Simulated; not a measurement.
# How methods differ on [BH4]− (SMILES [H][B-]([H])([H])[H])

[BH4]− has 5 atoms, charge -1, and is taken as a singlet. As SMILES, `[H][B-]([H])([H])[H]`. The coordinates come from a GFN2-xTB relaxation.

```tsv
atom	x (Å)	y (Å)	z (Å)
B	0.0000	-0.0002	-0.0001
H	0.0119	-0.0206	1.2291
H	1.1546	0.0118	-0.4208
H	-0.5876	1.0078	-0.3876
H	-0.5789	-0.9989	-0.4207
```

Each level gives the energy change with the B1–H3 bond stretched from 1.229 to 2.458 Å (eV). The values are calculated.

```csv
level,kind,program,value (eV),less CCSD(T)/6-31G,CPU time (all runs)
SVWN5/6-31G (restricted),LDA,unnamed code,2.69,+0.22,0.69 s
BLYP/6-31G (restricted),GGA,unnamed code,2.42,-0.05,1 s
HSE06/6-31G (restricted),range-separated hybrid,unnamed code,2.75,+0.28,1.3 s
B2PLYP/6-31G (restricted),double hybrid,unnamed code,2.67,+0.20,1.6 s
RPA@PBE/6-31G (restricted),RPA,unnamed code,2.33,-0.14,1.6 s
BCCD(T)/6-31G (restricted),coupled cluster or CI,unnamed code,2.48,+0.01,0.29 s
CCSD(T)/6-31G (restricted),coupled cluster or CI,unnamed code,2.47,0.00,0.23 s
CCSDT(Q)/6-31G (restricted),coupled cluster or CI,unnamed code,2.47,0.00,0.6 s
FCI/3-21G,exact in the basis,unnamed code,2.56,+0.09,21 s
```

Differences are taken from CCSD(T)/6-31G (restricted) for orientation; it has basis-set and higher-order errors of its own. Its T1 diagnostic reaches 0.041, a sign that one reference may not serve. At this stretch a single reference begins to fail. Sets without diffuse functions describe the anion poorly. The first shape isn't each level's own minimum. The values span 2.33 to 2.75 eV. All rows use very small basis sets, so even the best lies far from the true value. Times are those of the runs behind each value, whatever else they computed, on shared processors: orders of magnitude only.

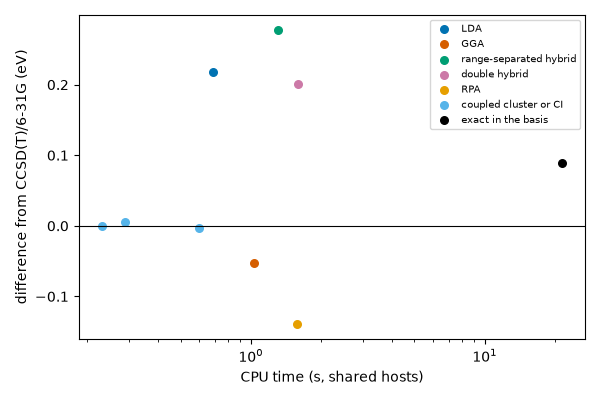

Difference from CCSD(T)/6-31G against processor time, one point a level.

Hardware for the timed runs behind this: one thread of Arm Neoverse V2. The hosts were shared, and the program was a development build.
